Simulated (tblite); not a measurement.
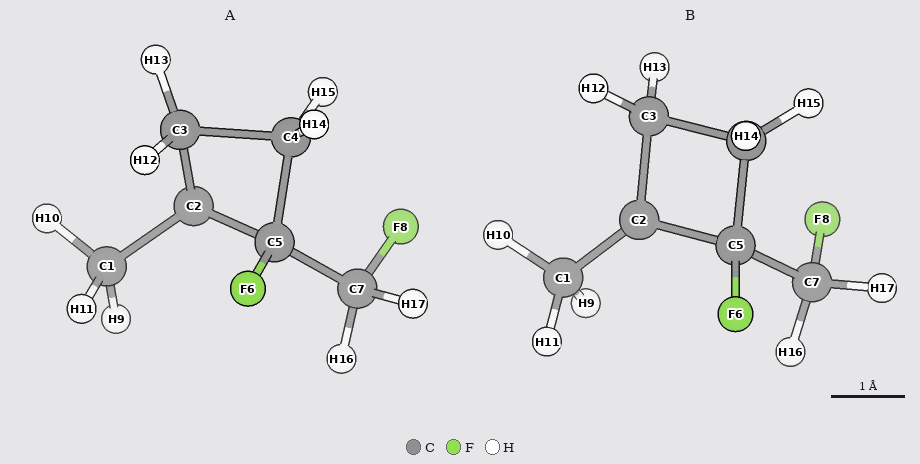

Two geometries of C6H9F2 (multiplicity 2), drawn at one scale. One is the start of a relaxation, the other its converged end. A ball-and-stick model, seen at a tilt.

Level of theory: GFN2-xTB geometry optimisation, gas phase (tblite). 

Which one is relaxed?

Structure B is the relaxed one. H12 moves most after the best rigid fit: 1.11 Å. By element the largest moves are H 1.11 Å, F 0.59 Å, C 0.55 Å. Some distances before and after: C5–C7 1.496 → 1.534 Å, C1–H10 1.121 → 1.088 Å, C1–H9 1.129 → 1.096 Å, C2–C3 1.517 → 1.489 Å. Bond angles that change, for instance: C1–C2–C3 114.1° → 134.2°, C1–C2–C5 121.0° → 132.4°, F6–C5–C7 114.0° → 104.2°. After 110 geometry steps the energy has fallen by 122.6 kJ/mol. The run took 0.5 s on 1 thread of Arm Neoverse V2, with other jobs on the host.
